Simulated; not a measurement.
**CH₉FOSi: molecular dynamics (part 1 of 4)**

System: CH₉FOSi.
Method: RKS B3LYP-D4/def2-SVP.

It belongs to a series of runs on one base structure; here: dynamics from the highest image of the converged band.

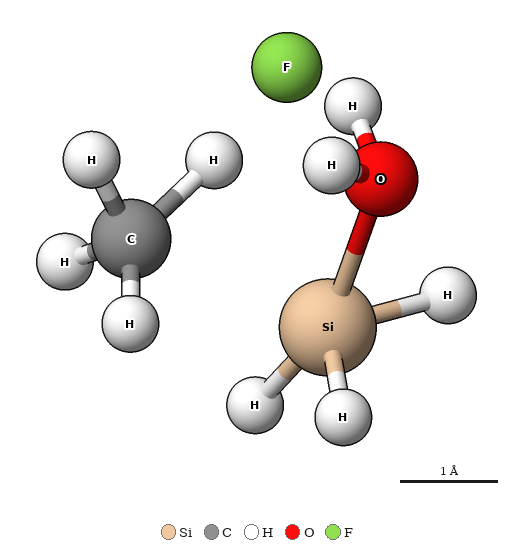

Figure 1. The starting structure (ball-and-stick view, seen at a tilt).

Input file
```yaml
crystal:
  periodic: [false, false, false]
  atoms:
    - { symbol: Si, position_ang: [-0.945364, -0.550077, -0.472427] }
    - { symbol: C, position_ang: [1.212607, 0.059637, -0.508389] }
    - { symbol: H, position_ang: [-0.376463, -1.703928, -1.251371] }
    - { symbol: H, position_ang: [-1.619883, 0.288547, -1.501832] }
    - { symbol: H, position_ang: [-1.84422, -1.251367, 0.4795] }
    - { symbol: H, position_ang: [-0.435415, 0.501749, 1.563731] }
    - { symbol: O, position_ang: [-1.084716, 0.941676, 0.845472] }
    - { symbol: H, position_ang: [0.809793, -0.301631, 0.679355] }
    - { symbol: F, position_ang: [0.520209, -0.391827, 1.903175] }
    - { symbol: H, position_ang: [0.791886, 0.461154, -1.446605] }
    - { symbol: H, position_ang: [1.893496, -0.752585, -0.797241] }
    - { symbol: H, position_ang: [1.782167, 0.903788, -0.079683] }
    - { symbol: H, position_ang: [-0.704099, 1.794661, 0.586313] }
basis:
  gaussian: { orbitals: def2-SVP }
hamiltonian:
  xc: b3lyp
  dispersion: d4
md:
  timestep: 0.5
  n_steps: 200
  ensemble: nve
  temperature: 100.0
  initial_velocities: maxwell_boltzmann
  seed: 3067
```

Command:
```bash
dft run input.yaml --threads 2 --pin off --max-ram 3072MiB --backend cpu --events-out ev --progress --plain --runs-dir out
```

The program's output
```
Engine: dft, aarch64-unknown-linux-gnu
Functional definition: B3LYP
  parameter a0 = 0.2
  parameter ax = 0.72
  parameter ac = 0.81
  exchange = (1 - a0 - ax)*slater_x + ax*b88_x + a0*exact_x
  correlation = (1 - ac)*vwn_rpa_c + ac*lyp_c
1117 factors; integrals over basis functions are off by at most 3.4e-4 eV
mean field evaluation 1: about -13809.9386 eV, gradient 6.1e1 eV
mean field evaluation 2: about -13804.7013 eV, gradient 8.1e1 eV
mean field evaluation 4: about -13817.2268 eV, gradient 3.2e0 eV
mean field evaluation 8: about -13817.2589 eV, gradient 1.1e-1 eV
mean field evaluation 16: about -13817.2589 eV, gradient 1.2e-5 eV
mean field -13817.25887420 eV, -507.7748979524 hartree, gradient 1.2e-5 eV, S^2 0.000000; 0 other end points of the search recorded, 0 dependent functions left out
the calculation of the forces begins
reference -13817.25911388 eV, -507.7749067605 hartree; 23, 23 occupied and 82, 82 virtual orbitals, 1117 factors
md step     0: t =     0.00 fs  T =   100.0 K  F+E_penalty+E_count = -13817.60982058 eV  E_kin = 0.142186 eV  conserved = -13817.46763458 eV  (26 SCF iters)
these checks for a lower state are left out or cut short: starts, cluster_reference, orbital_swaps, neighbouring_geometries, increment
1117 factors; integrals over basis functions are off by at most 3.4e-4 eV
mean field -13817.25589928 eV, -507.7747886262 hartree, gradient 8.8e-5 eV, S^2 0.000000; 0 other end points of the search recorded, 0 dependent functions left out
the calculation of the forces begins
reference -13817.25613884 eV, -507.7747974298 hartree; 23, 23 occupied and 82, 82 virtual orbitals, 1117 factors
md step     1: t =     0.50 fs  T =    98.0 K  F+E_penalty+E_count = -13817.60692162 eV  E_kin = 0.139328 eV  conserved = -13817.46759388 eV  (27 SCF iters)
[... from here on the SCF iterations and repeated set-up lines of each step are left out, up to the last step ...]
md step     2: t =     1.00 fs  T =    92.5 K  F+E_penalty+E_count = -13817.59907052 eV  E_kin = 0.131584 eV  conserved = -13817.46748684 eV  (26 SCF iters)
md step     3: t =     1.50 fs  T =    84.8 K  F+E_penalty+E_count = -13817.58796025 eV  E_kin = 0.120618 eV  conserved = -13817.46734270 eV  (27 SCF iters)
md step     4: t =     2.00 fs  T =    76.4 K  F+E_penalty+E_count = -13817.57586524 eV  E_kin = 0.108666 eV  conserved = -13817.46719899 eV  (27 SCF iters)
md step     5: t =     2.50 fs  T =    68.9 K  F+E_penalty+E_count = -13817.56505916 eV  E_kin = 0.097970 eV  conserved = -13817.46708883 eV  (23 SCF iters)
md step     6: t =     3.00 fs  T =    63.5 K  F+E_penalty+E_count = -13817.55728820 eV  E_kin = 0.090253 eV  conserved = -13817.46703515 eV  (23 SCF iters)
md step     7: t =     3.50 fs  T =    60.7 K  F+E_penalty+E_count = -13817.55341340 eV  E_kin = 0.086369 eV  conserved = -13817.46704398 eV  (22 SCF iters)
md step     8: t =     4.00 fs  T =    60.6 K  F+E_penalty+E_count = -13817.55330143 eV  E_kin = 0.086194 eV  conserved = -13817.46710700 eV  (23 SCF iters)
md step     9: t =     4.50 fs  T =    62.4 K  F+E_penalty+E_count = -13817.55596316 eV  E_kin = 0.088761 eV  conserved = -13817.46720231 eV  (23 SCF iters)
md step    10: t =     5.00 fs  T =    65.1 K  F+E_penalty+E_count = -13817.55990117 eV  E_kin = 0.092601 eV  conserved = -13817.46729992 eV  (24 SCF iters)
md step    11: t =     5.50 fs  T =    67.7 K  F+E_penalty+E_count = -13817.56357884 eV  E_kin = 0.096208 eV  conserved = -13817.46737079 eV  (27 SCF iters)
md step    12: t =     6.00 fs  T =    69.3 K  F+E_penalty+E_count = -13817.56588913 eV  E_kin = 0.098497 eV  conserved = -13817.46739195 eV  (27 SCF iters)
md step    13: t =     6.50 fs  T =    69.7 K  F+E_penalty+E_count = -13817.56650533 eV  E_kin = 0.099150 eV  conserved = -13817.46735571 eV  (26 SCF iters)
md step    14: t =     7.00 fs  T =    69.4 K  F+E_penalty+E_count = -13817.56599106 eV  E_kin = 0.098717 eV  conserved = -13817.46727416 eV  (27 SCF iters)
md step    15: t =     7.50 fs  T =    69.2 K  F+E_penalty+E_count = -13817.56560670 eV  E_kin = 0.098431 eV  conserved = -13817.46717599 eV  (26 SCF iters)
md step    16: t =     8.00 fs  T =    70.2 K  F+E_penalty+E_count = -13817.56685939 eV  E_kin = 0.099762 eV  conserved = -13817.46709751 eV  (27 SCF iters)
md step    17: t =     8.50 fs  T =    73.1 K  F+E_penalty+E_count = -13817.57096056 eV  E_kin = 0.103896 eV  conserved = -13817.46706439 eV  (27 SCF iters)
md step    18: t =     9.00 fs  T =    78.3 K  F+E_penalty+E_count = -13817.57843879 eV  E_kin = 0.111360 eV  conserved = -13817.46707889 eV  (26 SCF iters)
md step    19: t =     9.50 fs  T =    85.8 K  F+E_penalty+E_count = -13817.58909162 eV  E_kin = 0.121969 eV  conserved = -13817.46712281 eV  (26 SCF iters)
md step    20: t =    10.00 fs  T =    95.0 K  F+E_penalty+E_count = -13817.60226918 eV  E_kin = 0.135102 eV  conserved = -13817.46716683 eV  (26 SCF iters)
md step    21: t =    10.50 fs  T =   105.6 K  F+E_penalty+E_count = -13817.61731996 eV  E_kin = 0.150130 eV  conserved = -13817.46719000 eV  (25 SCF iters)
md step    22: t =    11.00 fs  T =   117.3 K  F+E_penalty+E_count = -13817.63393495 eV  E_kin = 0.166746 eV  conserved = -13817.46718849 eV  (25 SCF iters)
md step    23: t =    11.50 fs  T =   130.1 K  F+E_penalty+E_count = -13817.65222003 eV  E_kin = 0.185040 eV  conserved = -13817.46717969 eV  (25 SCF iters)
md step    24: t =    12.00 fs  T =   144.4 K  F+E_penalty+E_count = -13817.67245533 eV  E_kin = 0.205260 eV  conserved = -13817.46719515 eV  (25 SCF iters)
md step    25: t =    12.50 fs  T =   159.9 K  F+E_penalty+E_count = -13817.69464247 eV  E_kin = 0.227374 eV  conserved = -13817.46726884 eV  (25 SCF iters)
md step    26: t =    13.00 fs  T =   176.2 K  F+E_penalty+E_count = -13817.71801710 eV  E_kin = 0.250593 eV  conserved = -13817.46742388 eV  (23 SCF iters)
md step    27: t =    13.50 fs  T =   192.1 K  F+E_penalty+E_count = -13817.74073996 eV  E_kin = 0.273084 eV  conserved = -13817.46765607 eV  (25 SCF iters)
md step    28: t =    14.00 fs  T =   205.4 K  F+E_penalty+E_count = -13817.76001363 eV  E_kin = 0.292099 eV  conserved = -13817.46791427 eV  (25 SCF iters)
md step    29: t =    14.50 fs  T =   214.4 K  F+E_penalty+E_count = -13817.77289076 eV  E_kin = 0.304804 eV  conserved = -13817.46808650 eV  (25 SCF iters, 3 dispersion substeps)
md step    30: t =    15.00 fs  T =   217.9 K  F+E_penalty+E_count = -13817.77789597 eV  E_kin = 0.309862 eV  conserved = -13817.46803364 eV  (24 SCF iters, 3 dispersion substeps)
md step    31: t =    15.50 fs  T =   217.6 K  F+E_penalty+E_count = -13817.77704090 eV  E_kin = 0.309373 eV  conserved = -13817.46766803 eV  (24 SCF iters, 3 dispersion substeps)
md step    32: t =    16.00 fs  T =   217.8 K  F+E_penalty+E_count = -13817.77683927 eV  E_kin = 0.309741 eV  conserved = -13817.46709850 eV  (24 SCF iters, 3 dispersion substeps)
md step    33: t =    16.50 fs  T =   224.9 K  F+E_penalty+E_count = -13817.78639877 eV  E_kin = 0.319735 eV  conserved = -13817.46666387 eV  (24 SCF iters, 3 dispersion substeps)
md step    34: t =    17.00 fs  T =   243.1 K  F+E_penalty+E_count = -13817.81235088 eV  E_kin = 0.345645 eV  conserved = -13817.46670617 eV  (25 SCF iters, 3 dispersion substeps)
md step    35: t =    17.50 fs  T =   272.0 K  F+E_penalty+E_count = -13817.85398211 eV  E_kin = 0.386744 eV  conserved = -13817.46723847 eV  (25 SCF iters, 3 dispersion substeps)
md step    36: t =    18.00 fs  T =   306.1 K  F+E_penalty+E_count = -13817.90313868 eV  E_kin = 0.435225 eV  conserved = -13817.46791360 eV  (25 SCF iters, 3 dispersion substeps)
md step    37: t =    18.50 fs  T =   338.2 K  F+E_penalty+E_count = -13817.94926639 eV  E_kin = 0.480914 eV  conserved = -13817.46835240 eV  (25 SCF iters, 3 dispersion substeps)
md step    38: t =    19.00 fs  T =   363.4 K  F+E_penalty+E_count = -13817.98508932 eV  E_kin = 0.516673 eV  conserved = -13817.46841678 eV  (24 SCF iters, 3 dispersion substeps)
md step    39: t =    19.50 fs  T =   380.3 K  F+E_penalty+E_count = -13818.00894284 eV  E_kin = 0.540745 eV  conserved = -13817.46819765 eV  (25 SCF iters, 3 dispersion substeps)
md step    40: t =    20.00 fs  T =   390.9 K  F+E_penalty+E_count = -13818.02368064 eV  E_kin = 0.555824 eV  conserved = -13817.46785709 eV  (25 SCF iters, 3 dispersion substeps)
md step    41: t =    20.50 fs  T =   398.6 K  F+E_penalty+E_count = -13818.03432446 eV  E_kin = 0.566809 eV  conserved = -13817.46751502 eV  (25 SCF iters, 3 dispersion substeps)
md step    42: t =    21.00 fs  T =   407.2 K  F+E_penalty+E_count = -13818.04616381 eV  E_kin = 0.578933 eV  conserved = -13817.46723036 eV  (27 SCF iters, 3 dispersion substeps)
md step    43: t =    21.50 fs  T =   419.6 K  F+E_penalty+E_count = -13818.06371041 eV  E_kin = 0.596678 eV  conserved = -13817.46703288 eV  (24 SCF iters, 3 dispersion substeps)
md step    44: t =    22.00 fs  T =   438.3 K  F+E_penalty+E_count = -13818.09013628 eV  E_kin = 0.623184 eV  conserved = -13817.46695248 eV  (25 SCF iters, 3 dispersion substeps)
md step    45: t =    22.50 fs  T =   464.0 K  F+E_penalty+E_count = -13818.12674567 eV  E_kin = 0.659709 eV  conserved = -13817.46703711 eV  (24 SCF iters, 3 dispersion substeps)
md step    46: t =    23.00 fs  T =   495.8 K  F+E_penalty+E_count = -13818.17225543 eV  E_kin = 0.704911 eV  conserved = -13817.46734413 eV  (24 SCF iters, 3 dispersion substeps)
md step    47: t =    23.50 fs  T =   530.4 K  F+E_penalty+E_count = -13818.22202983 eV  E_kin = 0.754125 eV  conserved = -13817.46790460 eV  (24 SCF iters, 3 dispersion substeps)
md step    48: t =    24.00 fs  T =   562.1 K  F+E_penalty+E_count = -13818.26784406 eV  E_kin = 0.799194 eV  conserved = -13817.46864997 eV  (25 SCF iters, 3 dispersion substeps)
md step    49: t =    24.50 fs  T =   583.7 K  F+E_penalty+E_count = -13818.29927488 eV  E_kin = 0.829961 eV  conserved = -13817.46931369 eV  (24 SCF iters, 3 dispersion substeps)
md step    50: t =    25.00 fs  T =   589.8 K  F+E_penalty+E_count = -13818.30805943 eV  E_kin = 0.838658 eV  conserved = -13817.46940152 eV  (24 SCF iters, 3 dispersion substeps)
md step    51: t =    25.50 fs  T =   581.6 K  F+E_penalty+E_count = -13818.29539449 eV  E_kin = 0.826918 eV  conserved = -13817.46847657 eV  (25 SCF iters, 3 dispersion substeps)
md step    52: t =    26.00 fs  T =   570.1 K  F+E_penalty+E_count = -13818.27746409 eV  E_kin = 0.810628 eV  conserved = -13817.46683650 eV  (24 SCF iters, 3 dispersion substeps)
md step    53: t =    26.50 fs  T =   572.5 K  F+E_penalty+E_count = -13818.27976363 eV  E_kin = 0.813977 eV  conserved = -13817.46578645 eV  (24 SCF iters, 3 dispersion substeps)
md step    54: t =    27.00 fs  T =   598.8 K  F+E_penalty+E_count = -13818.31786244 eV  E_kin = 0.851429 eV  conserved = -13817.46643335 eV  (24 SCF iters, 3 dispersion substeps)
md step    55: t =    27.50 fs  T =   642.7 K  F+E_penalty+E_count = -13818.38201598 eV  E_kin = 0.913781 eV  conserved = -13817.46823477 eV  (24 SCF iters, 3 dispersion substeps)
md step    56: t =    28.00 fs  T =   685.9 K  F+E_penalty+E_count = -13818.44486261 eV  E_kin = 0.975203 eV  conserved = -13817.46965954 eV  (24 SCF iters, 3 dispersion substeps)
md step    57: t =    28.50 fs  T =   712.8 K  F+E_penalty+E_count = -13818.48344300 eV  E_kin = 1.013559 eV  conserved = -13817.46988376 eV  (24 SCF iters, 3 dispersion substeps)
md step    58: t =    29.00 fs  T =   719.6 K  F+E_penalty+E_count = -13818.49226768 eV  E_kin = 1.023114 eV  conserved = -13817.46915359 eV  (24 SCF iters, 3 dispersion substeps)
md step    59: t =    29.50 fs  T =   712.3 K  F+E_penalty+E_count = -13818.48087111 eV  E_kin = 1.012775 eV  conserved = -13817.46809613 eV  (24 SCF iters, 3 dispersion substeps)
md step    60: t =    30.00 fs  T =   701.6 K  F+E_penalty+E_count = -13818.46477114 eV  E_kin = 0.997587 eV  conserved = -13817.46718425 eV  (25 SCF iters, 3 dispersion substeps)
md step    61: t =    30.50 fs  T =   697.2 K  F+E_penalty+E_count = -13818.45798062 eV  E_kin = 0.991346 eV  conserved = -13817.46663464 eV  (24 SCF iters, 3 dispersion substeps)
md step    62: t =    31.00 fs  T =   705.2 K  F+E_penalty+E_count = -13818.46919821 eV  E_kin = 1.002699 eV  conserved = -13817.46649936 eV  (25 SCF iters, 3 dispersion substeps)
md step    63: t =    31.50 fs  T =   727.1 K  F+E_penalty+E_count = -13818.50063637 eV  E_kin = 1.033869 eV  conserved = -13817.46676698 eV  (24 SCF iters, 3 dispersion substeps)
md step    64: t =    32.00 fs  T =   760.0 K  F+E_penalty+E_count = -13818.54807242 eV  E_kin = 1.080664 eV  conserved = -13817.46740875 eV  (24 SCF iters, 3 dispersion substeps)
md step    65: t =    32.50 fs  T =   796.9 K  F+E_penalty+E_count = -13818.60142635 eV  E_kin = 1.133071 eV  conserved = -13817.46835548 eV  (25 SCF iters, 3 dispersion substeps)
md step    66: t =    33.00 fs  T =   827.6 K  F+E_penalty+E_count = -13818.64620190 eV  E_kin = 1.176797 eV  conserved = -13817.46940443 eV  (24 SCF iters, 3 dispersion substeps)
md step    67: t =    33.50 fs  T =   841.9 K  F+E_penalty+E_count = -13818.66716785 eV  E_kin = 1.197077 eV  conserved = -13817.47009079 eV  (24 SCF iters, 3 dispersion substeps)
md step    68: t =    34.00 fs  T =   834.2 K  F+E_penalty+E_count = -13818.65582110 eV  E_kin = 1.186077 eV  conserved = -13817.46974419 eV  (24 SCF iters, 3 dispersion substeps)
md step    69: t =    34.50 fs  T =   810.2 K  F+E_penalty+E_count = -13818.62002066 eV  E_kin = 1.151946 eV  conserved = -13817.46807480 eV  (24 SCF iters, 3 dispersion substeps)
md step    70: t =    35.00 fs  T =   788.2 K  F+E_penalty+E_count = -13818.58673913 eV  E_kin = 1.120685 eV  conserved = -13817.46605376 eV  (24 SCF iters, 3 dispersion substeps)
md step    71: t =    35.50 fs  T =   788.4 K  F+E_penalty+E_count = -13818.58652340 eV  E_kin = 1.120982 eV  conserved = -13817.46554133 eV  (24 SCF iters, 3 dispersion substeps)
md step    72: t =    36.00 fs  T =   815.7 K  F+E_penalty+E_count = -13818.62689375 eV  E_kin = 1.159768 eV  conserved = -13817.46712578 eV  (24 SCF iters, 3 dispersion substeps)
md step    73: t =    36.50 fs  T =   854.5 K  F+E_penalty+E_count = -13818.68427363 eV  E_kin = 1.214991 eV  conserved = -13817.46928264 eV  (25 SCF iters, 3 dispersion substeps)
md step    74: t =    37.00 fs  T =   882.7 K  F+E_penalty+E_count = -13818.72537723 eV  E_kin = 1.255033 eV  conserved = -13817.47034387 eV  (25 SCF iters, 3 dispersion substeps)
md step    75: t =    37.50 fs  T =   887.5 K  F+E_penalty+E_count = -13818.73195962 eV  E_kin = 1.261941 eV  conserved = -13817.47001855 eV  (24 SCF iters, 3 dispersion substeps)
md step    76: t =    38.00 fs  T =   870.6 K  F+E_penalty+E_count = -13818.70679462 eV  E_kin = 1.237863 eV  conserved = -13817.46893127 eV  (24 SCF iters, 3 dispersion substeps)
md step    77: t =    38.50 fs  T =   842.3 K  F+E_penalty+E_count = -13818.66539069 eV  E_kin = 1.197653 eV  conserved = -13817.46773788 eV  (24 SCF iters, 3 dispersion substeps)
md step    78: t =    39.00 fs  T =   815.2 K  F+E_penalty+E_count = -13818.62595976 eV  E_kin = 1.159151 eV  conserved = -13817.46680926 eV  (25 SCF iters, 3 dispersion substeps)
md step    79: t =    39.50 fs  T =   799.5 K  F+E_penalty+E_count = -13818.60313447 eV  E_kin = 1.136832 eV  conserved = -13817.46630203 eV  (25 SCF iters, 3 dispersion substeps)
md step    80: t =    40.00 fs  T =   800.9 K  F+E_penalty+E_count = -13818.60500925 eV  E_kin = 1.138723 eV  conserved = -13817.46628674 eV  (24 SCF iters, 3 dispersion substeps)
md step    81: t =    40.50 fs  T =   819.3 K  F+E_penalty+E_count = -13818.63180194 eV  E_kin = 1.165001 eV  conserved = -13817.46680105 eV  (24 SCF iters, 3 dispersion substeps)
md step    82: t =    41.00 fs  T =   849.3 K  F+E_penalty+E_count = -13818.67535423 eV  E_kin = 1.207541 eV  conserved = -13817.46781276 eV  (25 SCF iters, 3 dispersion substeps)
md step    83: t =    41.50 fs  T =   879.8 K  F+E_penalty+E_count = -13818.72003178 eV  E_kin = 1.250928 eV  conserved = -13817.46910340 eV  (25 SCF iters, 3 dispersion substeps)
md step    84: t =    42.00 fs  T =   897.9 K  F+E_penalty+E_count = -13818.74673840 eV  E_kin = 1.276618 eV  conserved = -13817.47012069 eV  (24 SCF iters, 3 dispersion substeps)
md step    85: t =    42.50 fs  T =   894.5 K  F+E_penalty+E_count = -13818.74183960 eV  E_kin = 1.271801 eV  conserved = -13817.47003881 eV  (24 SCF iters, 3 dispersion substeps)
md step    86: t =    43.00 fs  T =   872.7 K  F+E_penalty+E_count = -13818.70923126 eV  E_kin = 1.240817 eV  conserved = -13817.46841417 eV  (25 SCF iters, 3 dispersion substeps)
md step    87: t =    43.50 fs  T =   850.3 K  F+E_penalty+E_count = -13818.67528152 eV  E_kin = 1.209056 eV  conserved = -13817.46622547 eV  (24 SCF iters, 3 dispersion substeps)
md step    88: t =    44.00 fs  T =   849.2 K  F+E_penalty+E_count = -13818.67300615 eV  E_kin = 1.207463 eV  conserved = -13817.46554336 eV  (24 SCF iters, 3 dispersion substeps)
md step    89: t =    44.50 fs  T =   875.8 K  F+E_penalty+E_count = -13818.71242532 eV  E_kin = 1.245322 eV  conserved = -13817.46710294 eV  (24 SCF iters, 3 dispersion substeps)
md step    90: t =    45.00 fs  T =   915.1 K  F+E_penalty+E_count = -13818.77039522 eV  E_kin = 1.301109 eV  conserved = -13817.46928592 eV  (24 SCF iters, 3 dispersion substeps)
md step    91: t =    45.50 fs  T =   944.5 K  F+E_penalty+E_count = -13818.81318703 eV  E_kin = 1.342883 eV  conserved = -13817.47030419 eV  (24 SCF iters, 3 dispersion substeps)
md step    92: t =    46.00 fs  T =   951.7 K  F+E_penalty+E_count = -13818.82300062 eV  E_kin = 1.353120 eV  conserved = -13817.46988088 eV  (24 SCF iters, 3 dispersion substeps)
md step    93: t =    46.50 fs  T =   939.0 K  F+E_penalty+E_count = -13818.80390119 eV  E_kin = 1.335184 eV  conserved = -13817.46871707 eV  (24 SCF iters, 3 dispersion substeps)
md step    94: t =    47.00 fs  T =   917.8 K  F+E_penalty+E_count = -13818.77244509 eV  E_kin = 1.304922 eV  conserved = -13817.46752303 eV  (24 SCF iters, 3 dispersion substeps)
md step    95: t =    47.50 fs  T =   900.3 K  F+E_penalty+E_count = -13818.74677369 eV  E_kin = 1.280089 eV  conserved = -13817.46668448 eV  (25 SCF iters, 3 dispersion substeps)
md step    96: t =    48.00 fs  T =   895.8 K  F+E_penalty+E_count = -13818.74005685 eV  E_kin = 1.273717 eV  conserved = -13817.46634011 eV  (24 SCF iters, 3 dispersion substeps)
md step    97: t =    48.50 fs  T =   908.2 K  F+E_penalty+E_count = -13818.75779597 eV  E_kin = 1.291276 eV  conserved = -13817.46652028 eV  (25 SCF iters, 3 dispersion substeps)
md step    98: t =    49.00 fs  T =   935.3 K  F+E_penalty+E_count = -13818.79712542 eV  E_kin = 1.329915 eV  conserved = -13817.46721020 eV  (24 SCF iters, 3 dispersion substeps)
md step    99: t =    49.50 fs  T =   969.8 K  F+E_penalty+E_count = -13818.84716693 eV  E_kin = 1.378849 eV  conserved = -13817.46831793 eV  (25 SCF iters, 3 dispersion substeps)
md step   100: t =    50.00 fs  T =   999.7 K  F+E_penalty+E_count = -13818.89091761 eV  E_kin = 1.421367 eV  conserved = -13817.46955071 eV  (24 SCF iters, 3 dispersion substeps)
md step   101: t =    50.50 fs  T =  1012.9 K  F+E_penalty+E_count = -13818.91043567 eV  E_kin = 1.440157 eV  conserved = -13817.47027899 eV  (25 SCF iters, 3 dispersion substeps)
```

The B3LYP-D4/def2-SVP dynamics run behind this (13 atoms in its input) took 7.3 min (wall time) on 2 threads of Arm Neoverse V1, with a peak memory of 0.22 GiB. The host was shared with other jobs. The program was a development build.
